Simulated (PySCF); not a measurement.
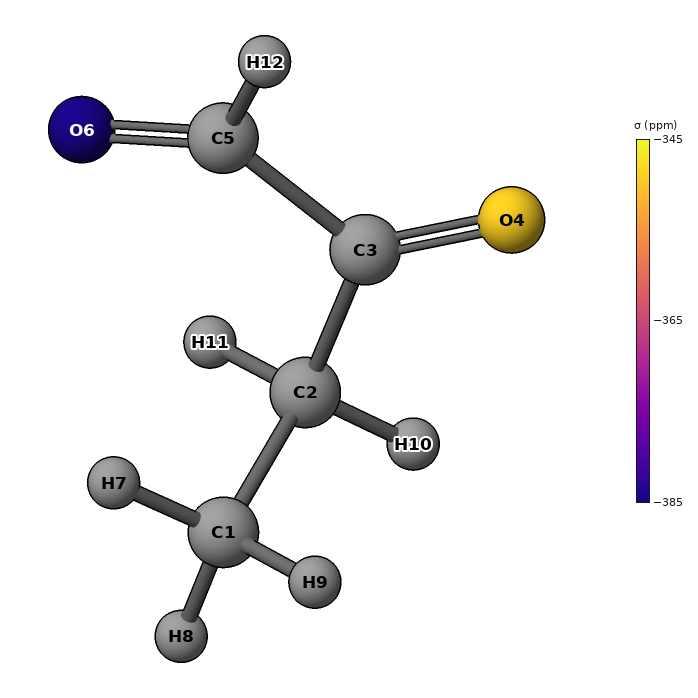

Atoms are coloured by their isotropic NMR shieldings (O only, the others grey). Geometry: an end point of a reaction path computed with GFN2-xTB. Level of theory: GIAO PBE0/pcSseg-1 NMR shielding, non-relativistic, gas phase (PySCF 2.14.0).

Give the isotropic NMR shieldings of the O atoms atom by atom.

```tsv
atom	σ (ppm)
O4	−348.8
O6	−384.1
```

Time and hardware: the PBE0/pcSseg-1 NMR shielding run behind this (12 atoms in its input) took 15 s of wall time on one thread of Intel Xeon Platinum 8375C, with a peak memory of 0.63 GiB. The host was shared, so the time is rough.
